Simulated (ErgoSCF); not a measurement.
# CH3S (mercaptomethyl radical): levels of theory compared

We compute a comparison of 6 runs (UHF/STO-3G, UHF/3-21G, UHF/def2-SVP, UB3LYP/6-31G*, UB3LYP/6-31+G*, UPBE0/def2-SVP) of CH3S (mercaptomethyl radical). 

Program for the calculation: ErgoSCF 3.8.

**1. The structure to begin with**

The species is CH3S (5 atoms), meant as a doublet with charge 0. SMILES: `[CH2]S`. The coordinates come from a GFN2-xTB relaxation. This is one conformer, not always the lowest.

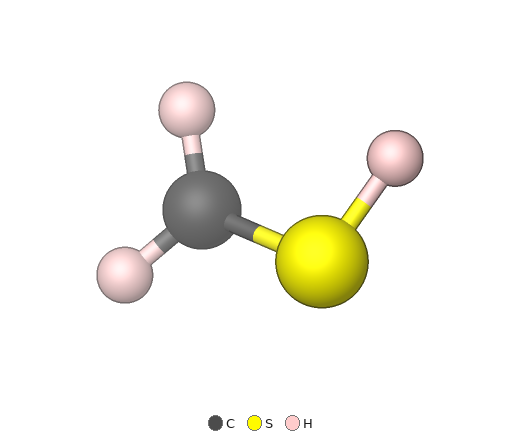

The structure, seen from a chosen angle (carbon dark grey, sulfur yellow, hydrogen pink).

**2. A single-point energy at UHF/STO-3G (run 1)**

The input, run.inp:

```
# CH3S, HF
set_nthreads(1)
molecule_inline
C     -0.16306447    -1.08381462     0.04333142
S      1.42785816     1.64810574     0.72212104
H     -1.94059755    -0.98352686    -0.91612033
H      0.24910370    -2.64671262     1.26095755
H      0.42670016     3.06594836    -1.11027079
EOF
tmpdir = "."
scf.use_diagonalization = 1
scf.max_number_of_iterations = 120
scf.output_mulliken_pop = 1
spin_polarization = 1
basis = "STO-3G"
run "HF"
```

The basis set STO-3G is read from a file made from the Basis Set Exchange's data (not shown).

Launch:

```sh
$ ergo < run.inp
```

The program printed:

```text
[...]
INSC SCF_general constructor, number of basis functions: 17
[...]
INSC Energy   1 =       -377.14465539782
[...]
INDE E_LUMO =          0.32707476167
[...]
INSC Energy  16 =       -432.25759846967  ( diff     -0.000000000001194 )
[...]
RESC CONVERGED after  16 iterations.
RESC FINAL ENERGY:       -432.25759846967
RESC FINAL <S2> =          0.76295698012
[...]
INSC SCF: dipole_moment_x [atomic units] =      -0.25665499
INSC SCF: dipole_moment_y [atomic units] =       0.04130637
INSC SCF: dipole_moment_z [atomic units] =      -0.18841924
[...]
```

Run time: 1.5 s. Hardware: 1 thread of Arm Neoverse V1, shared host; peak memory 0.26 GiB.

**3. A single-point energy at UHF/3-21G (run 2)**

The input, geom.xyz:

```xyz
5

C     -0.086290    -0.573530     0.022930
S      0.755590     0.872140     0.382130
H     -1.026920    -0.520460    -0.484790
H      0.131820    -1.400580     0.667270
H      0.225800     1.622430    -0.587530
```

The input, input.ego:

```
set_nthreads("env")
molecule "geom.xyz"
spin_polarization = 1
scf.max_number_of_iterations = 120
tmpdir = "."
scf.output_mulliken_pop = 1
charge = 0
basis = "3-21G"
scf.use_diagonalization = 1
run "HF"
```

The basis set 3-21G is read from a file made from the Basis Set Exchange's data (not shown).

Launch:

```sh
$ ergo input.ego
```

The program printed:

```text
[...]
INSC SCF_general constructor, number of basis functions: 28
[...]
INSC Energy   1 =       -274.04592395734
[...]
INDE E_LUMO =          0.14369265844
[...]
INSC Energy  19 =       -434.88862663606  ( diff     -0.000000000004889 )
[...]
RESC CONVERGED after  19 iterations.
RESC FINAL ENERGY:       -434.88862663606
RESC FINAL <S2> =          0.76225027464
[...]
INSC SCF: dipole_moment_x [atomic units] =      -0.51979386
INSC SCF: dipole_moment_y [atomic units] =      -0.08158572
INSC SCF: dipole_moment_z [atomic units] =      -0.31739287
[...]
```

Wall time 1.9 s (1 thread of Arm Neoverse V1, shared host); peak memory 0.26 GiB.

Runs 3 to 5 aren't shown in full; the table further down has their settings and results.

**4. The energy at UPBE0/def2-SVP (run 6)**

The input, input.xyz:

```xyz
5

C     -0.086290    -0.573530     0.022930
S      0.755590     0.872140     0.382130
H     -1.026920    -0.520460    -0.484790
H      0.131820    -1.400580     0.667270
H      0.225800     1.622430    -0.587530
```

The input, job.ego:

```
set_nthreads(1)
spin_polarization = 1
scf.output_mulliken_pop = 1
XC.radint = 1e-11
scf.max_number_of_iterations = 120
basis = "def2-SVP"
XC.sparse_mode = 0
scf.use_diagonalization = 1
XC.angint = 41
tmpdir = "."
molecule "input.xyz"
run "PBE0"
```

The basis set def2-SVP is read from a file made from the Basis Set Exchange's data (not shown).

Launch:

```sh
$ ergo job.ego
```

The program printed:

```text
[...]
INDF Weighted mixed functional:
[...]
INSC Energy   1 =       -190.86688891580
[...]
INDE E_LUMO =         -0.03965744682
[...]
INSC Energy  24 =       -437.69210705877  ( diff     -0.000000000001648 )
[...]
RESC CONVERGED after  24 iterations.
RESC FINAL ENERGY:       -437.69210705877
RESC FINAL <S2> =          0.75444390622
[...]
INSC SCF: dipole_moment_x [atomic units] =      -0.32686270
INSC SCF: dipole_moment_y [atomic units] =       0.12815821
INSC SCF: dipole_moment_z [atomic units] =      -0.19226991
[...]
```

Wall time 18 s (1 thread of Arm Neoverse V1, shared host); peak memory 0.26 GiB.

**5. All runs side by side**

| run | level | integration grid | radint | energy (Eh) | dipole moment (D) | ⟨S²⟩ | wall time |
| --- | --- | --- | --- | --- | --- | --- | --- |
| 1 | UHF/STO-3G | – | – | -432.257598 | 0.82 | 0.763 | 1.5 s |
| 2 | UHF/3-21G | – | – | -434.888627 | 1.56 | 0.762 | 1.9 s |
| 3 | UHF/def2-SVP | – | – | -436.938490 | 1.18 | 0.764 | 13 s |
| 4 | UB3LYP/6-31G* (spherical functions) | Turbo | 1e-11 | -438.029538 | 1.06 | 0.754 | 14 s |
| 5 | UB3LYP/6-31+G* (spherical functions) | Turbo | 1e-11 | -438.034519 | 1.05 | 0.754 | 15 s |
| 6 | UPBE0/def2-SVP | Turbo | 1e-11 | -437.692107 | 1.02 | 0.754 | 18 s |

**6. Results**

| quantity | value |
| --- | --- |
| run 6: total energy | -437.69211 Eh |
| run 6: dipole moment | 1.02 D |
| run 6: ⟨S²⟩ | 0.754 |

In words: The dipole moment (its size) runs from 0.82 D (UHF/STO-3G) to 1.56 D (UHF/3-21G). Totals of different functionals can't be ranked against each other. In run 1 the basis is minimal, so the values are rough. All runs together took 63 s, the longest 18 s.
